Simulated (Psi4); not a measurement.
**Frequency calculation of C2H2P (charge −1) (part 1 of 3)**

The run: frequency calculation of C2H2P, charge −1. Method and program: SVWN-RPA/3-21G, RKS (Psi4 1.11).

The geometry was optimised with SVWN-RPA/3-21G.

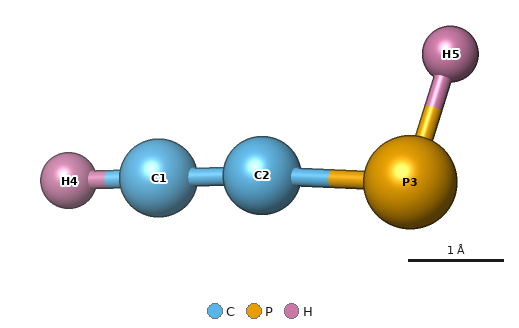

The structure as given in the input (ball-and-stick view, seen at a tilt; atoms are numbered from 1 in the order of the input). Bond lengths as drawn: C–C 1.23 Å, C–H 1.07 Å, C–P 1.79 Å and H–P 1.48 Å.

## Input (job.inp)
```
memory 1600 mb

molecule mol {
  -1 1
  C     -2.20261942    -1.12839704    -0.03628463
  C      0.00183492    -0.40991561     0.15367064
  P      3.25593008     0.43534755     0.52385098
  H     -4.11588208    -1.76025532    -0.20536977
  H      2.91471168     3.00192633    -0.51540201
  units bohr
}

set {
  basis 3-21G
  t 298.15
  rotational_symmetry_number 1
}

freq('svwn')
print_variables()
```

Run as:
```bash
psi4 job.inp job.out -n 1
```

## The program's output
```
Psi4 1.11 release

gradient() will perform analytic gradient computation.

   => Loading Basis Set <=

    Name: 3-21G
    Role: ORBITAL
    Keyword: BASIS

         ---------------------------------------------------------
                                   SCF
                              RKS Reference
                        1 Threads,   1525 MiB Core
         ---------------------------------------------------------

  ==> Geometry <==

    Molecular point group: c1
    Full point group: C1

    Geometry (in Bohr), charge = -1, multiplicity = 1:

       Center              X                  Y                   Z               Mass
    ------------   -----------------  -----------------  -----------------  -----------------
         C           -3.487567222296    -1.063051335610    -0.332968790140    12.000000000000
         C           -1.283112882296    -0.344569905610    -0.143013520140    12.000000000000
         P            1.970982277704     0.500693254390     0.227166819860    30.973761998420
         H           -5.400829882296    -1.694909615610    -0.502053930140     1.007825032230
         H            1.629763877704     3.067272034390    -0.812086170140     1.007825032230

  Running in c1 symmetry.

  Rotational constants: A =      7.99105  B =      0.17210  C =      0.16847 [cm^-1]
  Rotational constants: A = 239565.57690  B =   5159.33171  C =   5050.56438 [MHz]
  Nuclear repulsion =   71.872491633419870

  Charge       = -1
  Multiplicity = 1
  Electrons    = 30
  Nalpha       = 15
  Nbeta        = 15

  ==> Algorithm <==

  SCF Algorithm Type is DF.
  DIIS enabled.
  MOM disabled.
  Fractional occupation disabled.
  Guess Type is SAD.
  Energy threshold   = 1.00e-08
  Density threshold  = 1.00e-08
  Integral threshold = 1.00e-12

  ==> Primary Basis <==

  Basis Set: 3-21G
    Blend: 3-21G
    Number of shells: 21
    Number of basis functions: 35
    Number of Cartesian functions: 35
    Spherical Harmonics?: false
    Max angular momentum: 1

  ==> DFT Potential <==

   => LibXC <=

    Version 7.1.2

   => Composite Functional: SVWN <=

    Slater exchange
    Vosko, Wilk & Nusair (VWN5_RPA)

    Deriv               =              1
    GGA                 =          FALSE
    Meta                =          FALSE

    Exchange Hybrid     =          FALSE
    MP2 Hybrid          =          FALSE

   => Exchange Functionals <=

    1.0000         XC_LDA_X

   => Correlation Functionals <=

    1.0000   XC_LDA_C_VWN_RPA

   => LibXC Density Thresholds  <==

    XC_LDA_C_VWN_RPA:  1.00E-15
    XC_LDA_X:  1.00E-15

   => Molecular Quadrature <=

    Radial Scheme          =       TREUTLER
    Pruning Scheme         =           NONE
    Nuclear Scheme         =       TREUTLER

    Blocking Scheme        =         OCTREE
    BS radius alpha        =              1
    Pruning alpha          =              1
    Radial Points          =             75
    Spherical Points       =            302
    Total Points           =         107449
    Total Blocks           =            857
    Max Points             =            256
    Max Functions          =             34
    Weights Tolerance      =       1.00E-15

   => Loading Basis Set <=

    Name: (3-21G AUX)
    Role: JKFIT
    Keyword: DF_BASIS_SCF

  ==> Integral Setup <==

  DFHelper Memory: AOs need 0.005 GiB; user supplied 1.095 GiB.
  SCF_SUBTYPE=INCORE selected. In-core MEM_DF algorithm will be used.
  Using in-core AOs.

  ==> MemDFJK: Density-Fitted J/K Matrices <==

    J tasked:                   Yes
    K tasked:                    No
    wK tasked:                   No
    Memory [MiB]:              1121
    Algorithm:                 Core
    Schwarz Cutoff:           1E-12
    Mask sparsity (%):       2.1224
    Fitting Condition:        1E-10

   => Auxiliary Basis Set <=

  Basis Set: (3-21G AUX)
    Blend: DEF2-UNIVERSAL-JKFIT
    Number of shells: 100
    Number of basis functions: 373
    Number of Cartesian functions: 373
    Spherical Harmonics?: false
    Max angular momentum: 4

  Cached 100.0% of DFT collocation blocks in 0.022 [GiB].

  Minimum eigenvalue in the overlap matrix is 2.8635052489E-03.
  Reciprocal condition number of the overlap matrix is 8.2785637329E-04.
    Using symmetric orthogonalization.

  ==> Pre-Iterations <==

  SCF Guess: Superposition of Atomic Densities via on-the-fly atomic UHF (no occupation information).

   -------------------------
    Irrep   Nso     Nmo
   -------------------------
     A         35      35
   -------------------------
    Total      35      35
   -------------------------

  ==> Iterations <==

                           Total Energy        Delta E     RMS |[F,P]|

   @DF-RKS iter SAD:  -414.62579612162301   -4.14626e+02   0.00000e+00
   @DF-RKS iter   1:  -414.86183981818533   -2.36044e-01   1.91454e-02 ADIIS/DIIS
   @DF-RKS iter   2:  -414.70061061166410    1.61229e-01   2.31159e-02 ADIIS/DIIS
   @DF-RKS iter   3:  -415.12152781947600   -4.20917e-01   5.01915e-03 ADIIS/DIIS
   @DF-RKS iter   4:  -415.13441294740937   -1.28851e-02   3.18636e-03 ADIIS/DIIS
   @DF-RKS iter   5:  -415.13770334583114   -3.29040e-03   1.96171e-03 ADIIS/DIIS
   @DF-RKS iter   6:  -415.14084338057853   -3.14003e-03   2.22903e-04 ADIIS/DIIS
   @DF-RKS iter   7:  -415.14090229922419   -5.89186e-05   2.59341e-05 DIIS
   @DF-RKS iter   8:  -415.14090306723290   -7.68009e-07   4.55034e-06 DIIS
   @DF-RKS iter   9:  -415.14090308594007   -1.87072e-08   3.64038e-07 DIIS
   @DF-RKS iter  10:  -415.14090308611799   -1.77920e-10   4.55569e-08 DIIS
   @DF-RKS iter  11:  -415.14090308612111   -3.12639e-12   2.34688e-09 DIIS
  Energy and wave function converged.

  ==> Post-Iterations <==

   Electrons on quadrature grid:
      Ntotal   =   30.0000121037 ; deviation = 1.210e-05

    Orbital Energies [Eh]
    ---------------------

    Doubly Occupied:

       1A    -75.203035     2A     -9.535675     3A     -9.509188
       4A     -5.980113     5A     -4.238879     6A     -4.234355
       7A     -4.226775     8A     -0.468131     9A     -0.357817
      10A     -0.279781    11A     -0.154638    12A     -0.074527
      13A     -0.064616    14A     -0.020166    15A      0.058572

    Virtual:

      16A      0.189401    17A      0.235378    18A      0.245486
      19A      0.264553    20A      0.300920    21A      0.480512
      22A      0.613433    23A      0.626609    24A      0.634365
      25A      0.734645    26A      0.863634    27A      0.867132
      28A      0.962901    29A      0.976691    30A      1.124010
      31A      1.139455    32A      1.200751    33A      1.317518
      34A      1.502175    35A      2.083277

    Final Occupation by Irrep:
              A
    DOCC [    15 ]
    NA   [    15 ]
    NB   [    15 ]

  @DF-RKS Final Energy:  -415.14090308612111

   => Energetics <=

    Nuclear Repulsion Energy =             71.8724916334198696
    One-Electron Energy =                -722.5039149279593858
    Two-Electron Energy =                 268.9603810432520845
    DFT Exchange-Correlation Energy =     -33.4698608348336180
    Empirical Dispersion Energy =           0.0000000000000000
    VV10 Nonlocal Energy =                  0.0000000000000000
    Total Energy =                       -415.1409030861211136

Computation Completed

Properties will be evaluated at   0.000000,   0.000000,   0.000000 [a0]

Properties computed using the SCF density matrix

 Multipole Moments:

 ------------------------------------------------------------------------------------
     Multipole            Electronic (a.u.)      Nuclear  (a.u.)        Total (a.u.)
 ------------------------------------------------------------------------------------

 L = 1.  Multiply by 2.5417464519 to convert [e a0] to [Debye]
 Dipole X            :          2.1635402           -2.8304125           -0.6668723
 Dipole Y            :         -0.4359704            0.4370338            0.0010634
 Dipole Z            :          0.6201031           -0.7625317           -0.1424285
 Magnitude           :                                                    0.6819133

 ------------------------------------------------------------------------------------

	total time  =          2 seconds =       0.03 minutes

         ------------------------------------------------------------
                                   SCF GRAD
         ------------------------------------------------------------

  ==> Geometry <==

    Molecular point group: c1
    Full point group: C1

    Geometry (in Bohr), charge = -1, multiplicity = 1:

       Center              X                  Y                   Z               Mass
    ------------   -----------------  -----------------  -----------------  -----------------
         C           -3.487567222296    -1.063051335610    -0.332968790140    12.000000000000
         C           -1.283112882296    -0.344569905610    -0.143013520140    12.000000000000
         P            1.970982277704     0.500693254390     0.227166819860    30.973761998420
         H           -5.400829882296    -1.694909615610    -0.502053930140     1.007825032230
         H            1.629763877704     3.067272034390    -0.812086170140     1.007825032230

  Nuclear repulsion =   71.872491633419870

  ==> Basis Set <==

  Basis Set: 3-21G
    Blend: 3-21G
    Number of shells: 21
    Number of basis functions: 35
    Number of Cartesian functions: 35
    Spherical Harmonics?: false
    Max angular momentum: 1

  ==> DFJKGrad: Density-Fitted SCF Gradients <==

    Gradient:                    1
    J tasked:                  Yes
    K tasked:                   No
    wK tasked:                  No
    Integrals threads:           1
    Memory [MiB]:             1144
    Schwarz Cutoff:          1E-12
    Fitting Condition:       1E-10

   => Auxiliary Basis Set <=

  Basis Set: (3-21G AUX)
    Blend: DEF2-UNIVERSAL-JKFIT
    Number of shells: 100
    Number of basis functions: 373
    Number of Cartesian functions: 373
    Spherical Harmonics?: false
    Max angular momentum: 4

  ==> DFT Potential <==

   => LibXC <=

    Version 7.1.2

   => Composite Functional: SVWN <=

    Slater exchange
    Vosko, Wilk & Nusair (VWN5_RPA)

    Deriv               =              1
    GGA                 =          FALSE
    Meta                =          FALSE

    Exchange Hybrid     =          FALSE
    MP2 Hybrid          =          FALSE

   => Exchange Functionals <=

    1.0000         XC_LDA_X

   => Correlation Functionals <=

    1.0000   XC_LDA_C_VWN_RPA

   => LibXC Density Thresholds  <==

    XC_LDA_C_VWN_RPA:  1.00E-15
    XC_LDA_X:  1.00E-15

   => Molecular Quadrature <=

    Radial Scheme          =       TREUTLER
    Pruning Scheme         =           NONE
    Nuclear Scheme         =       TREUTLER

    Blocking Scheme        =         OCTREE
    BS radius alpha        =              1
    Pruning alpha          =              1
    Radial Points          =             75
    Spherical Points       =            302
    Total Points           =         107449
    Total Blocks           =            857
    Max Points             =            256
    Max Functions          =             34
    Weights Tolerance      =       1.00E-15

  -Total Gradient:
     Atom            X                  Y                   Z
    ------   -----------------  -----------------  -----------------
       1       -0.000044431307     0.000033428933     0.000137587772
       2        0.000043562806    -0.000057611250    -0.000216600104
       3        0.000018927569     0.000009246109     0.000090029814
       4        0.000000607802     0.000000025599    -0.000009237284
       5       -0.000008672519     0.000016545784    -0.000000179805

	total time  =          0 seconds =       0.00 minutes

  Based on options and gradient (rms=7.44E-05), recommend projecting translations and projecting rotations.
hessian() will perform analytic frequency computation.

   => Loading Basis Set <=

    Name: 3-21G
    Role: ORBITAL
    Keyword: BASIS

         ---------------------------------------------------------
                                   SCF
                              RKS Reference
                        1 Threads,   1525 MiB Core
         ---------------------------------------------------------

  ==> Geometry <==

    Molecular point group: c1
    Full point group: C1

    Geometry (in Bohr), charge = -1, multiplicity = 1:

       Center              X                  Y                   Z               Mass
    ------------   -----------------  -----------------  -----------------  -----------------
         C           -3.487567222296    -1.063051335610    -0.332968790140    12.000000000000
         C           -1.283112882296    -0.344569905610    -0.143013520140    12.000000000000
         P            1.970982277704     0.500693254390     0.227166819860    30.973761998420
         H           -5.400829882296    -1.694909615610    -0.502053930140     1.007825032230
         H            1.629763877704     3.067272034390    -0.812086170140     1.007825032230

  Running in c1 symmetry.

  Rotational constants: A =      7.99105  B =      0.17210  C =      0.16847 [cm^-1]
  Rotational constants: A = 239565.57690  B =   5159.33171  C =   5050.56438 [MHz]
  Nuclear repulsion =   71.872491633419870

  Charge       = -1
  Multiplicity = 1
  Electrons    = 30
  Nalpha       = 15
  Nbeta        = 15

  ==> Algorithm <==

  SCF Algorithm Type is DF.
  DIIS enabled.
  MOM disabled.
  Fractional occupation disabled.
  Guess Type is SAD.
  Energy threshold   = 1.00e-08
  Density threshold  = 1.00e-08
  Integral threshold = 1.00e-12

  ==> Primary Basis <==

  Basis Set: 3-21G
    Blend: 3-21G
    Number of shells: 21
    Number of basis functions: 35
    Number of Cartesian functions: 35
    Spherical Harmonics?: false
    Max angular momentum: 1

  ==> DFT Potential <==

   => LibXC <=

    Version 7.1.2

   => Composite Functional: SVWN <=

    Slater exchange
    Vosko, Wilk & Nusair (VWN5_RPA)
```

Time and hardware: the Psi4 run behind this (5 atoms in its input) took 16 s on one thread of Intel Xeon Platinum 8259CL (Skylake/Cascade Lake). The host was shared, so the time is rough.
